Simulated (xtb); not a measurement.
**SiH3O3 (SMILES O[Si](O)O) at GFN1-xTB**

Aim: the electronic atomisation energy of SiH3O3 at GFN1-xTB, from 4 runs. 

Program for the calculation: xtb 6.7.1.

10 further runs of the same task are left out: 10 set aside as unsound or not needed.

## (1) The system as given

SiH3O3: 7 atoms, total charge 0, spin state doublet. As SMILES, `O[Si](O)O`. The coordinates come from a PBE0-D4/def2-TZVP relaxation. This is one conformer, not always the lowest.

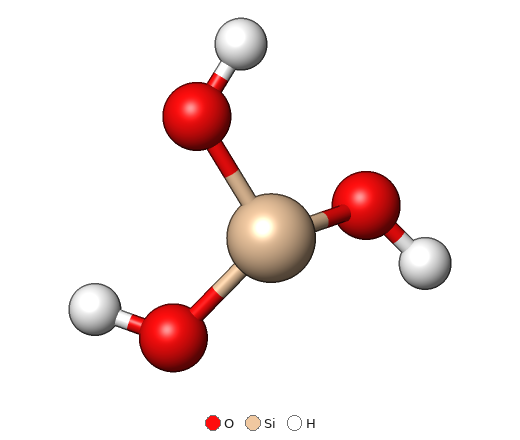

The structure, seen from a chosen angle (oxygen red, silicon light orange, hydrogen white).

## (2) Energy and forces at GFN1-xTB

.CHRG reads:

```
0
```

.UHF reads:

```
1
```

mol.coord reads:

```
$coord
     -2.010290651377      1.993094143643      0.068219113099  o
     -0.633058251750     -0.797653397205     -0.034204042856  si
      0.929745253316     -1.533890695359      2.532799924836  o
      1.466238500097     -0.642317909760     -2.314914502667  o
     -3.473127644450      2.151453192886      1.126087797664  h
      2.740669798545     -1.444884594889      2.423573754833  h
      0.979822995618      0.274388233296     -3.801562044910  h
$end
```

The run is started by

```sh
$ xtb mol.coord --grad --gfn 1 > mol.out
```

Standard output:

```text
* xtb version 6.7.1
[...]
          :  # basis functions                  28          :
[...]
          :  # electrons                        25          :
[...]
          :  Hamiltonian                  GFN1-xTB          :
[...]
          :  net charge                          0          :
          :  unpaired electrons                  1          :
[...]
   *** convergence criteria satisfied after 10 iterations ***
[...]
         ::                     SUMMARY                     ::
         :::::::::::::::::::::::::::::::::::::::::::::::::::::
         :: total energy             -17.695040529622 Eh    ::
         :: gradient norm              0.027710505755 Eh/a0 ::
         :: HOMO-LUMO gap              5.279159630295 eV    ::
         ::.................................................::
         :: SCC energy               -17.794295878481 Eh    ::
         :: -> electrostatic           0.112912018649 Eh    ::
         :: repulsion energy           0.100900347022 Eh    ::
         :: dispersion energy         -0.001644998163 Eh    ::
         :: halogen bond corr.         0.000000000000 Eh    ::
         :: add. restraining           0.000000000000 Eh    ::
         :: total charge              -0.000000000000 e     ::
         :::::::::::::::::::::::::::::::::::::::::::::::::::::
[...]
        13        1.0000           -0.3132870              -8.5250 (HOMO)
        14                         -0.1192815              -3.2458 (LUMO)
[...]
     #   Z sym  total        # sym  WBO       # sym  WBO       # sym  WBO
 ---------------------------------------------------------------------------
     1   8 o    2.216 --     2 si   1.325     5 h    0.843
     2  14 si   4.144 --     3 o    1.331     4 o    1.331     1 o    1.325
     3   8 o    2.208 --     2 si   1.331     6 h    0.826
     4   8 o    2.218 --     2 si   1.331     7 h    0.840
     5   1 h    0.916 --     1 o    0.843
     6   1 h    0.888 --     3 o    0.826
     7   1 h    0.901 --     4 o    0.840
 ---------------------------------------------------------------------------
[...]
          | TOTAL ENERGY              -17.695040529622 Eh   |
          | GRADIENT NORM               0.027710505755 Eh/α |
          | HOMO-LUMO GAP               5.279159630295 eV   |
           -------------------------------------------------
[...]
```

Standard error:

```text
normal termination of xtb
```

It took 0.026 s on 1 thread of Intel Xeon 6975P-C (Granite Rapids), shared host.

## (3) The H atom: the energy at GFN1-xTB

mol.coord reads:

```
$coord
      0.000000000000      0.000000000000      0.000000000000  h
$end
```

Run the same way, it converges to -0.40143 Eh (log not shown).

## (4) The O atom: the energy at GFN1-xTB

input.xyz reads:

```xyz
1

O      0.00000     0.00000     0.00000
```

Run the same way, it converges to -4.35084 Eh (log not shown).

## (5) The Si atom: the energy at GFN1-xTB

struc.xyz reads:

```xyz
1

Si     0.000000     0.000000     0.000000
```

Run the same way, it converges to -1.62345 Eh (log not shown).

## (6) Results

Level: GFN1-xTB.

```
                             quantity         value
               molecule: total energy  -17.69504 Eh
              molecule: dipole moment        1.34 D
molecule: HOMO energy (partly filled)      -8.53 eV
                molecule: LUMO energy      -3.25 eV
          molecule: dispersion energy  -4.32 kJ/mol
   molecule: largest force on an atom    0.758 eV/Å
                 H atom: total energy   -0.40143 Eh
                H atom: dipole moment        0.00 D
  H atom: HOMO energy (partly filled)     -10.92 eV
                 O atom: total energy   -4.35084 Eh
                O atom: dipole moment        0.00 D
  O atom: HOMO energy (partly filled)     -17.89 eV
                Si atom: total energy   -1.62345 Eh
               Si atom: dipole moment        0.00 D
 Si atom: HOMO energy (partly filled)      -7.56 eV
                 Si atom: LUMO energy      -7.56 eV
        electronic atomisation energy     49.383 eV
```

In words: The method runs without spin polarisation, so open shells lack the exchange term that lowers high spin: such energies come out too high. The largest force (molecule) is 0.76 eV/Å: the shape isn't a stationary point for this species at this level. Taking the molecule apart into free atoms costs 49.38 eV (1139 kcal/mol), before zero-point energy and without spin-orbit coupling. Tight-binding and semi-empirical models aren't fitted to free atoms, so this value can be far from the true one.
